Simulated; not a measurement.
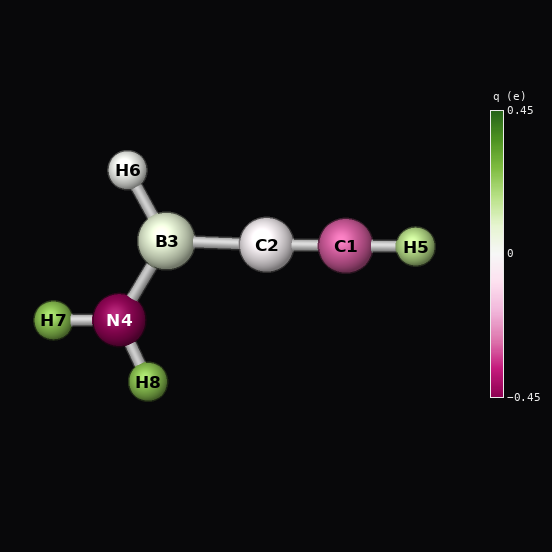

Atoms are coloured by their Mulliken charges. The geometry was computed by an optimisation with PBE0-D4/def2-TZVP. No frequency run is at hand to confirm it as a minimum. Method: RKS PBE0-D4/def2-TZVP.

Which atom carries the highest charge (most positive or least negative)?

H7, H8 (0.25 e).

And the lowest?

N4 (−0.44 e).

Give the Mulliken charges atom by atom.

```
atom  value (e)
  C1      −0.29
  C2      −0.02
  B3       0.07
  N4      −0.44
  H5       0.17
  H6       0.01
  H7       0.25
  H8       0.25
```

Mulliken values depend strongly on the basis set and can even reverse the polarity of a bond.

A run of the PBE0-D4/def2-TZVP relaxation behind this (8 atoms in its input) took 15 s on 2 threads of Intel Xeon Platinum 8259CL. The host was shared, so the time is rough. The program was a development build.
